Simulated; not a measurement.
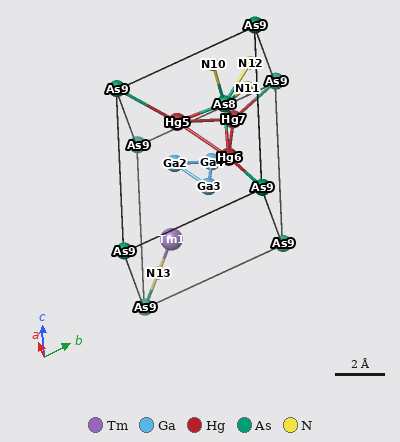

The starting structure (ball-and-stick view of the cell of the calculation, seen at an oblique angle; atoms are numbered from 1 in the order of the input).

TmGa$_{3}$Hg$_{3}$As$_{2}$N$_{4}$: geometry relaxation (part 1 of 3)

- system: TmGa$_{3}$Hg$_{3}$As$_{2}$N$_{4}$ (R3m, 13 atoms in the cell)
- method: DFT PBE+U, scalar-relativistic, plane waves, PAW, Ueff = 6 eV on Tm f

The structure was built on a prototype by a generator; it need not be a known phase. The run did not end well. It belongs to a series of runs on one base structure; here: volume 19.177 Å³/atom. Figures and captions count atoms from 1; the log counts them from 0 in places.

## Input
```yaml
crystal:
  lattice:
    - [3.7849479493, 2.1852407191, 5.023571137]
    - [-3.7849479493, 2.1852407191, 5.023571137]
    - [0.0, -4.3704814331, 5.0235711392]
  atoms:
    - { symbol: Tm, position: [0.24611167, 0.24611167, 0.24611167], spin: 1.72 }
    - { symbol: Ga, position: [0.56766273, 0.33453216, 0.56766273] }
    - { symbol: Ga, position: [0.56766273, 0.56766273, 0.33453216] }
    - { symbol: Ga, position: [0.33453216, 0.56766273, 0.56766273] }
    - { symbol: Hg, position: [0.742089, 0.38857849, 0.742089] }
    - { symbol: Hg, position: [0.742089, 0.742089, 0.38857849] }
    - { symbol: Hg, position: [0.38857849, 0.742089, 0.742089] }
    - { symbol: As, position: [0.726615, 0.726615, 0.726615] }
    - { symbol: As, position: [0.00572894, 0.00572894, 0.00572894] }
    - { symbol: "N", position: [0.91911529, 0.68366612, 0.91911529] }
    - { symbol: "N", position: [0.91911529, 0.91911529, 0.68366612] }
    - { symbol: "N", position: [0.68366612, 0.91911529, 0.91911529] }
    - { symbol: "N", position: [0.12751825, 0.12751825, 0.12751825] }
basis:
  ecutwfc: 420
  ecutrho_ratio: 4
kpoints:
  mp_grid: { grid: [4, 4, 4] }
hamiltonian:
  xc: pbe
  hubbard:
    sites:
      - { species: Tm, l: f, u_eff: 6.0, starting_ns: start.occupation_matrices }
    ns_hold: { iters: 6 }
scf:
  occupations: { method: gaussian, width: 0.05 }
  lower_state_search: light
output:
  forces: true
  stress: true
  eigenvalues: true
  populations: true
magnetization:
  spin_polarized: true
relax:
  f_tol: 0.02
  max_steps: 40
  cell: { stress_tol: 0.2, fix: [volume] }
```

Run on 8 threads of AMD EPYC (Zen 3), 192 GiB of memory available, shared host.

Command:
```bash
dft run input.yaml --threads 8 --pin off --max-ram 14336MiB --backend cpu --events-out ev --progress --plain --runs-dir out
```

## Output
```
Warning: crystal.symmetry: narrowed to the stabiliser of the occupation matrices — unitary ops 6 → 2; lowered by the specified shell (site 0, l: f); largest admitted image defect 5.7e-12, smallest excluded 7.2e-1 — at a splitting's scale: the group the occupation matrices' own texture admits
Tm: projections on atomic orbitals take those of the free atom [Kr 4d10] 4f13 5s2 5p6 5d0 6s2, of charge +0.00 (hamiltonian.pseudopotentials.projection_atoms); the dataset's partial waves leave at most 2.0e-4 of an orbital's norm unspanned inside its sphere
Ga: projections on atomic orbitals take those of the free atom [Ar] 3d10 4s2 4p1, of charge +0.00 (hamiltonian.pseudopotentials.projection_atoms); the dataset's partial waves leave at most 1.1e-6 of an orbital's norm unspanned inside its sphere
Hg: projections on atomic orbitals take those of the free atom [Kr 4d10 4f14] 5s2 5p6 5d10 6s2, of charge +0.00 (hamiltonian.pseudopotentials.projection_atoms); the dataset's partial waves leave at most 1.0e-4 of an orbital's norm unspanned inside its sphere
As: projections on atomic orbitals take those of the free atom [Ar] 3d10 4s2 4p3, of charge +0.00 (hamiltonian.pseudopotentials.projection_atoms); the dataset's partial waves leave at most 1.7e-6 of an orbital's norm unspanned inside its sphere
N: projections on atomic orbitals take those of the free atom [He] 2s2 2p3, of charge +0.00 (hamiltonian.pseudopotentials.projection_atoms); the dataset's partial waves leave at most 9.3e-9 of an orbital's norm unspanned inside its sphere
hamiltonian.hubbard.sites[].starting_ns: atoms 0 take their starting occupation matrices from start.occupation_matrices, whose run converged (SHA-256 )
Engine: dft, x86_64-unknown-linux-gnu
Pseudopotentials: kind: paw
Pseudopotential: Tm, paw, valence charge 23, recommended cutoff 420 eV (normal), Tm.paw
Pseudopotential: Ga, paw, valence charge 13, recommended cutoff 420 eV (normal), Ga.paw
Pseudopotential: Hg, paw, valence charge 20, recommended cutoff 420 eV (normal), Hg.paw
Pseudopotential: As, paw, valence charge 15, recommended cutoff 420 eV (normal), As.paw
Pseudopotential: N, paw, valence charge 5, recommended cutoff 420 eV (normal), N.paw
Functional definition: PBE
  parameter kappa = 0.804
  parameter beta = 0.06672455060314922
  exchange = pbe_x(kappa = kappa, mu = beta*pi^2/3)
  correlation = pbe_c(beta = beta)
Crystal: 13 atoms, lattice volume = 249.300 Å³
Basis set: ecut = 420 eV, 4871 PW (Γ), exchange–correlation on 90×90×90 points (8 copies of the dense FFT grid, shifted against one another)
Bands: 105, of which v1, the nominal top of the filled ones, is band 86 counted from 1 (85 counted from 0)
Symmetry: 2 space group operations
k-points: 24 of 64 (time reversal used)
Non-local potential: Tm, projectors of the file, l = 0: 3, l = 1: 2, l = 2: 2, l = 3: 3
Non-local potential: Ga, projectors of the file, l = 0: 2, l = 1: 2, l = 2: 3, l = 3: 1
Non-local potential: Hg, projectors of the file, l = 0: 3, l = 1: 2, l = 2: 2, l = 3: 1
Non-local potential: As, projectors of the file, l = 0: 2, l = 1: 2, l = 2: 3, l = 3: 1
Non-local potential: N, projectors of the file, l = 0: 2, l = 1: 2, l = 2: 1
PAW form: soft (Blöchl's): semilocal exchange-correlation on the pseudo side does not see the compensation charge
PAW one-centre angular grid: Tm, 590 points (default); XC on 64 Gauss nodes
PAW one-centre angular grid: Ga, 590 points (default); XC on 64 Gauss nodes
PAW one-centre angular grid: Hg, 590 points (default); XC on 64 Gauss nodes
PAW one-centre angular grid: As, 590 points (default); XC on 64 Gauss nodes
PAW one-centre angular grid: N, 110 points (default); XC on 64 Gauss nodes
Initial density: superposition of atomic densities (chi_scale 0.1, normalization cell, long waves kept (reshape's long-wave potential 0.24 eV rms))
Starting moments: Σ|m| = 1.72 μB on 1 of 13 sites
Initial wavefunctions: pseudopotential atomic-orbital guess
Functional: x = pbe(κ = 0.804, μ = 0.2195149727645171), c = pbe(β = 0.06672455060314922)
SCF iter   1: F=—  HF=-76949.826944 eV  |F-HF|=—  |Δ(HF+E_count)|=         —  Δρ=1.35e-1 (↑7.27e-2 ↓1.35e-1)  dr2=2.54e2  dr2_m=4.03e0  M=0.532 μB ∫|m|=0.606 μB  β_m=0.30  ethr=3.10e-3  ⟨swp⟩=5.3  Hψ=21259  notcnv=0  defer=43
preconditioner: auto → Kerker (q_TF=auto, 2.565 Å⁻¹)  [metal: Δε(μ)=0.032 eV  Ē_g=13.954 eV  σ=0.050 eV  W_gap=0.33  n_scr=64 (ndim 8)  ℏωp=25.8 eV  f_vac=0.056  D(μ)=7.70/eV (n_scr^D=56)]
spin=Collinear: Kerker preconditioning applied to the charge; magnetization (m = ρ↑ − ρ↓) channel mixes plain (no charge-response kernel on spin).
SCF iter   2: F=—  HF=-76925.637549 eV  |F-HF|=—  |Δ(HF+E_count)|=    2.42e1  Δρ=8.03e-2 (↑3.67e-2 ↓8.03e-2)  dr2=5.55e1  dr2_m=3.23e0  M=1.833 μB ∫|m|=1.940 μB  β_m=1.00  ethr=3.10e-3  ⟨swp⟩=5.8  Hψ=11867  notcnv=0  defer=539
SCF iter   3: F=—  HF=-76922.231727 eV  |F-HF|=—  |Δ(HF+E_count)|=    3.41e0  Δρ=1.30e-1 (↑2.47e-2 ↓1.30e-1)  dr2=7.86e1  dr2_m=9.42e0  M=0.249 μB ∫|m|=0.313 μB  β_m=0.30  ethr=3.10e-3  ⟨swp⟩=3.8  Hψ=12600  notcnv=0  defer=539
SCF iter   4: F=—  HF=-76911.550599 eV  |F-HF|=—  |Δ(HF+E_count)|=    1.07e1  Δρ=5.68e-2 (↑1.75e-2 ↓5.68e-2)  dr2=9.03e0  dr2_m=1.34e0  M=1.839 μB ∫|m|=2.028 μB  β_m=1.00  ethr=3.10e-3  ⟨swp⟩=4.7  Hψ=11512  notcnv=0  defer=533
SCF iter   5: F=—  HF=-76910.216164 eV  |F-HF|=—  |Δ(HF+E_count)|=    1.33e0  Δρ=2.21e-2 (↑2.21e-2 ↓1.85e-2)  dr2=2.79e0  dr2_m=1.31e-2  M=1.807 μB ∫|m|=1.988 μB  β_m=0.30  ethr=3.10e-3  ⟨swp⟩=3.6  Hψ=10171  notcnv=0  defer=543
SCF iter   6: F=—  HF=-76911.214199 eV  |F-HF|=—  |Δ(HF+E_count)|=   9.98e-1  Δρ=2.99e-2 (↑1.65e-2 ↓2.99e-2)  dr2=4.23e0  dr2_m=1.10e-1  M=1.946 μB ∫|m|=2.138 μB  β_m=1.00  ethr=1.62e-3  ⟨swp⟩=3.4  Hψ=10242  notcnv=0  defer=554
SCF iter   7: F=—  HF=-76910.914712 eV  |F-HF|=—  |Δ(HF+E_count)|=   2.99e-1  Δρ=1.41e-2 (↑1.28e-2 ↓1.41e-2)  dr2=1.41e-1  dr2_m=3.76e-1  M=1.708 μB ∫|m|=1.863 μB  β_m=0.30  ethr=1.62e-3  ⟨swp⟩=2.7  Hψ=9913  notcnv=0  defer=565
Mixer restart at iter 7: flushing history
SCF iter   8: F=—  HF=-76911.068012 eV  |F-HF|=—  |Δ(HF+E_count)|=         —  Δρ=2.54e-2 (↑7.44e-3 ↓2.54e-2)  dr2=6.25e-1  dr2_m=5.90e-1  M=1.546 μB ∫|m|=1.697 μB  β_m=0.30  ethr=8.20e-5  ⟨swp⟩=3.0  Hψ=11624  notcnv=0  defer=560
SCF iter   9: F=—  HF=-76911.247487 eV  |F-HF|=—  |Δ(HF+E_count)|=   1.79e-1  Δρ=1.40e-2 (↑6.71e-3 ↓1.40e-2)  dr2=9.31e-1  dr2_m=3.31e-2  M=1.908 μB ∫|m|=2.045 μB  β_m=1.00  ethr=8.20e-5  ⟨swp⟩=4.2  Hψ=9776  notcnv=0  defer=569
SCF iter  10: F=—  HF=-76911.181293 eV  |F-HF|=—  |Δ(HF+E_count)|=   6.62e-2  Δρ=7.04e-3 (↑7.04e-3 ↓4.84e-3)  dr2=5.62e-2  dr2_m=7.50e-2  M=1.783 μB ∫|m|=1.926 μB  β_m=0.30  ethr=8.20e-5  ⟨swp⟩=3.9  Hψ=10676  notcnv=0  defer=570
SCF iter  11: F=—  HF=-76911.487341 eV  |F-HF|=—  |Δ(HF+E_count)|=   3.06e-1  Δρ=5.31e-2 (↑3.84e-3 ↓5.31e-2)  dr2=5.18e0  dr2_m=1.81e0  M=1.209 μB ∫|m|=1.287 μB  β_m=0.30  ethr=3.27e-5  ⟨swp⟩=4.1  Hψ=10961  notcnv=0  defer=545
SCF iter  12: F=—  HF=-76911.811725 eV  |F-HF|=—  |Δ(HF+E_count)|=   3.24e-1  Δρ=4.47e-2 (↑3.04e-3 ↓4.47e-2)  dr2=4.82e0  dr2_m=1.02e0  M=1.142 μB ∫|m|=1.195 μB  β_m=0.30  ethr=3.27e-5  ⟨swp⟩=3.4  Hψ=10282  notcnv=0  defer=538
SCF iter  13: F=—  HF=-76912.199105 eV  |F-HF|=—  |Δ(HF+E_count)|=   3.87e-1  Δρ=3.92e-2 (↑9.31e-3 ↓3.92e-2)  dr2=5.05e0  dr2_m=5.15e-1  M=1.109 μB ∫|m|=1.148 μB  β_m=0.30  ethr=3.27e-5  ⟨swp⟩=2.1  Hψ=7635  notcnv=0  defer=534
SCF iter  14: F=—  HF=-76912.715427 eV  |F-HF|=—  |Δ(HF+E_count)|=   5.16e-1  Δρ=3.68e-2 (↑1.63e-2 ↓3.68e-2)  dr2=6.16e0  dr2_m=2.43e-1  M=1.087 μB ∫|m|=1.118 μB  β_m=0.30  ethr=3.27e-5  ⟨swp⟩=2.9  Hψ=9084  notcnv=0  defer=533
SCF iter  15: F=—  HF=-76912.501962 eV  |F-HF|=—  |Δ(HF+E_count)|=   2.13e-1  Δρ=3.10e-2 (↑1.76e-2 ↓3.10e-2)  dr2=5.10e0  dr2_m=1.04e-1  M=1.082 μB ∫|m|=1.109 μB  β_m=0.30  ethr=3.27e-5  ⟨swp⟩=2.8  Hψ=9522  notcnv=0  defer=531
Mixer restart at iter 15: flushing history
spin-set hold released at iteration 15 (site moments contracting): the magnetisation degrees of freedom join the quasi-Newton model from the next iteration; the mixer history was flushed
SCF iter  16: F=—  HF=-76911.666367 eV  |F-HF|=—  |Δ(HF+E_count)|=   8.36e-1  Δρ=1.29e-2 (↑5.91e-3 ↓1.29e-2)  dr2=1.09e0  dr2_m=3.06e-2  M=1.130 μB ∫|m|=1.169 μB  β_m=0.36  ethr=3.27e-5  ⟨swp⟩=5.9  Hψ=15458  notcnv=0  defer=529
SCF iter  17: F=—  HF=-76911.457402 eV  |F-HF|=—  |Δ(HF+E_count)|=   2.09e-1  Δρ=1.05e-2 (↑5.67e-3 ↓1.05e-2)  dr2=8.72e-1  dr2_m=1.43e-2  M=1.113 μB ∫|m|=1.146 μB  β_m=0.44  ethr=3.27e-5  ⟨swp⟩=3.5  Hψ=11993  notcnv=0  defer=537
SCF iter  18: F=—  HF=-76911.223763 eV  |F-HF|=—  |Δ(HF+E_count)|=   2.34e-1  Δρ=8.77e-3 (↑3.81e-3 ↓8.77e-3)  dr2=1.87e-1  dr2_m=1.59e-2  M=1.172 μB ∫|m|=1.230 μB  β_m=0.71  ethr=3.27e-5  ⟨swp⟩=5.2  Hψ=13224  notcnv=0  defer=537
SCF iter  19: F=—  HF=-76911.289594 eV  |F-HF|=—  |Δ(HF+E_count)|=   6.58e-2  Δρ=4.23e-3 (↑2.79e-3 ↓4.23e-3)  dr2=1.89e-1  dr2_m=1.69e-3  M=1.164 μB ∫|m|=1.219 μB  β_m=0.62  ethr=3.27e-5  ⟨swp⟩=3.3  Hψ=13123  notcnv=0  defer=528
SCF iter  20: F=—  HF=-76911.292181 eV  |F-HF|=—  |Δ(HF+E_count)|=   2.59e-3  Δρ=5.13e-3 (↑2.74e-3 ↓5.13e-3)  dr2=1.68e-1  dr2_m=3.42e-3  M=1.178 μB ∫|m|=1.246 μB  β_m=0.52  ethr=3.27e-5  ⟨swp⟩=2.1  Hψ=8269  notcnv=0  defer=528
SCF iter  21: F=—  HF=-76911.278942 eV  |F-HF|=—  |Δ(HF+E_count)|=   1.32e-2  Δρ=1.88e-3 (↑1.87e-3 ↓1.88e-3)  dr2=3.78e-2  dr2_m=5.27e-5  M=1.219 μB ∫|m|=1.307 μB  β_m=0.76  ethr=3.27e-5  ⟨swp⟩=2.1  Hψ=6824  notcnv=0  defer=528
SCF iter  22: F=—  HF=-76911.299815 eV  |F-HF|=—  |Δ(HF+E_count)|=   2.09e-2  Δρ=1.58e-2 (↑8.93e-4 ↓1.58e-2)  dr2=5.65e-1  dr2_m=1.34e-1  M=1.463 μB ∫|m|=1.603 μB  β_m=0.53  ethr=2.20e-5  ⟨swp⟩=2.1  Hψ=9401  notcnv=0  defer=530  recentre
SCF iter  23: F=—  HF=-76911.285414 eV  |F-HF|=—  |Δ(HF+E_count)|=   1.44e-2  Δρ=8.98e-3 (↑4.18e-4 ↓8.98e-3)  dr2=1.73e-1  dr2_m=4.57e-2  M=1.345 μB ∫|m|=1.473 μB  β_m=0.36  ethr=2.20e-5  ⟨swp⟩=1.5  Hψ=5422  notcnv=0  defer=530
SCF iter  24: F=—  HF=-76911.277063 eV  |F-HF|=—  |Δ(HF+E_count)|=   8.35e-3  Δρ=5.95e-3 (↑3.68e-4 ↓5.95e-3)  dr2=7.03e-2  dr2_m=2.14e-2  M=1.270 μB ∫|m|=1.383 μB  β_m=0.37  ethr=2.20e-5  ⟨swp⟩=1.5  Hψ=4893  notcnv=0  defer=530
SCF iter  25: F=—  HF=-76911.281501 eV  |F-HF|=—  |Δ(HF+E_count)|=   4.44e-3  Δρ=6.98e-3 (↑3.83e-4 ↓6.98e-3)  dr2=9.78e-2  dr2_m=2.91e-2  M=1.311 μB ∫|m|=1.433 μB  β_m=0.10  ethr=2.20e-5  ⟨swp⟩=1.9  Hψ=5923  notcnv=0  defer=530
SCF iter  26: F=—  HF=-76911.287990 eV  |F-HF|=—  |Δ(HF+E_count)|=   6.49e-3  Δρ=9.84e-3 (↑4.26e-4 ↓9.84e-3)  dr2=1.96e-1  dr2_m=5.64e-2  M=1.379 μB ∫|m|=1.510 μB  β_m=0.10  ethr=2.20e-5  ⟨swp⟩=1.6  Hψ=6092  notcnv=0  defer=529
SCF iter  27: F=—  HF=-76911.279510 eV  |F-HF|=—  |Δ(HF+E_count)|=   8.48e-3  Δρ=6.93e-3 (↑3.78e-4 ↓6.93e-3)  dr2=1.05e-1  dr2_m=2.80e-2  M=1.286 μB ∫|m|=1.404 μB  β_m=0.17  ethr=2.20e-5  ⟨swp⟩=2.0  Hψ=7707  notcnv=0  defer=529
SCF iter  28: F=—  HF=-76911.282156 eV  |F-HF|=—  |Δ(HF+E_count)|=   2.65e-3  Δρ=8.56e-3 (↑5.93e-4 ↓8.56e-3)  dr2=1.68e-1  dr2_m=3.83e-2  M=1.298 μB ∫|m|=1.422 μB  β_m=0.18  ethr=2.20e-5  ⟨swp⟩=1.5  Hψ=5773  notcnv=0  defer=529
SCF iter  29: F=—  HF=-76911.273466 eV  |F-HF|=—  |Δ(HF+E_count)|=   8.69e-3  Δρ=6.53e-3 (↑4.77e-4 ↓6.53e-3)  dr2=1.00e-1  dr2_m=2.24e-2  M=1.228 μB ∫|m|=1.332 μB  β_m=0.22  ethr=2.20e-5  ⟨swp⟩=1.8  Hψ=5726  notcnv=0  defer=529
SCF iter  30: F=—  HF=-76911.282690 eV  |F-HF|=—  |Δ(HF+E_count)|=   9.22e-3  Δρ=9.10e-3 (↑7.09e-4 ↓9.10e-3)  dr2=1.95e-1  dr2_m=4.20e-2  M=1.296 μB ∫|m|=1.420 μB  β_m=0.61  ethr=2.20e-5  ⟨swp⟩=1.6  Hψ=5354  notcnv=0  defer=529
SCF iter  31: F=—  HF=-76911.281991 eV  |F-HF|=—  |Δ(HF+E_count)|=   6.99e-4  Δρ=8.49e-3 (↑5.76e-4 ↓8.49e-3)  dr2=1.66e-1  dr2_m=3.72e-2  M=1.297 μB ∫|m|=1.424 μB  β_m=0.47  ethr=2.20e-5  ⟨swp⟩=1.6  Hψ=5978  notcnv=0  defer=529
SCF iter  32: F=—  HF=-76911.281704 eV  |F-HF|=—  |Δ(HF+E_count)|=   2.88e-4  Δρ=8.32e-3 (↑5.89e-4 ↓8.32e-3)  dr2=1.58e-1  dr2_m=3.59e-2  M=1.302 μB ∫|m|=1.439 μB  β_m=0.04  ethr=2.20e-5  ⟨swp⟩=1.6  Hψ=6266  notcnv=0  defer=529
SCF iter  33: F=—  HF=-76911.278976 eV  |F-HF|=—  |Δ(HF+E_count)|=   2.73e-3  Δρ=6.20e-3 (↑4.97e-4 ↓6.20e-3)  dr2=8.42e-2  dr2_m=2.06e-2  M=1.283 μB ∫|m|=1.417 μB  β_m=0.08  ethr=2.20e-5  ⟨swp⟩=1.4  Hψ=4777  notcnv=0  defer=529
SCF iter  34: F=—  HF=-76911.277994 eV  |F-HF|=—  |Δ(HF+E_count)|=   9.82e-4  Δρ=2.37e-3 (↑6.85e-4 ↓2.37e-3)  dr2=9.18e-3  dr2_m=4.52e-3  M=1.256 μB ∫|m|=1.380 μB  β_m=0.17  ethr=2.20e-5  ⟨swp⟩=2.0  Hψ=8075  notcnv=0  defer=530
SCF iter  35: F=—  HF=-76911.274852 eV  |F-HF|=—  |Δ(HF+E_count)|=   3.14e-3  Δρ=1.78e-3 (↑8.02e-4 ↓1.78e-3)  dr2=3.75e-3  dr2_m=3.37e-3  M=1.228 μB ∫|m|=1.340 μB  β_m=0.13  ethr=5.34e-6  ⟨swp⟩=2.1  Hψ=7177  notcnv=0  defer=529
SCF iter  36: F=—  HF=-76911.278634 eV  |F-HF|=—  |Δ(HF+E_count)|=   3.78e-3  Δρ=1.89e-3 (↑7.72e-4 ↓1.89e-3)  dr2=7.34e-3  dr2_m=2.61e-3  M=1.252 μB ∫|m|=1.374 μB  β_m=0.52  ethr=2.18e-6  ⟨swp⟩=2.4  Hψ=8930  notcnv=0  defer=529
SCF iter  37: F=—  HF=-76911.291288 eV  |F-HF|=—  |Δ(HF+E_count)|=   1.27e-2  Δρ=8.75e-3 (↑6.00e-4 ↓8.75e-3)  dr2=1.57e-1  dr2_m=4.64e-2  M=1.411 μB ∫|m|=1.566 μB  β_m=0.85  ethr=2.18e-6  ⟨swp⟩=3.1  Hψ=10996  notcnv=0  defer=529  recentre
SCF iter  38: F=—  HF=-76911.304726 eV  |F-HF|=—  |Δ(HF+E_count)|=   1.34e-2  Δρ=1.70e-2 (↑9.61e-4 ↓1.70e-2)  dr2=6.39e-1  dr2_m=1.56e-1  M=1.502 μB ∫|m|=1.656 μB  β_m=0.68  ethr=2.18e-6  ⟨swp⟩=2.4  Hψ=9608  notcnv=0  defer=528
SCF iter  39: F=—  HF=-76911.286610 eV  |F-HF|=—  |Δ(HF+E_count)|=   1.81e-2  Δρ=8.71e-3 (↑4.10e-4 ↓8.71e-3)  dr2=1.61e-1  dr2_m=4.28e-2  M=1.355 μB ∫|m|=1.499 μB  β_m=0.33  ethr=2.18e-6  ⟨swp⟩=3.0  Hψ=10461  notcnv=0  defer=528
SCF iter  40: F=—  HF=-76911.286351 eV  |F-HF|=—  |Δ(HF+E_count)|=   2.59e-4  Δρ=6.51e-3 (↑4.69e-4 ↓6.51e-3)  dr2=8.02e-2  dr2_m=2.64e-2  M=1.372 μB ∫|m|=1.530 μB  β_m=0.23  ethr=2.18e-6  ⟨swp⟩=3.1  Hψ=10928  notcnv=0  defer=528
```

Timing: the PBE+U fixed-volume relaxation behind this (13 atoms in its input) was stopped at its time limit after 6 min of wall time on 8 threads of AMD EPYC 7R43 (Zen 3). The machine was shared, and the program was a development build.
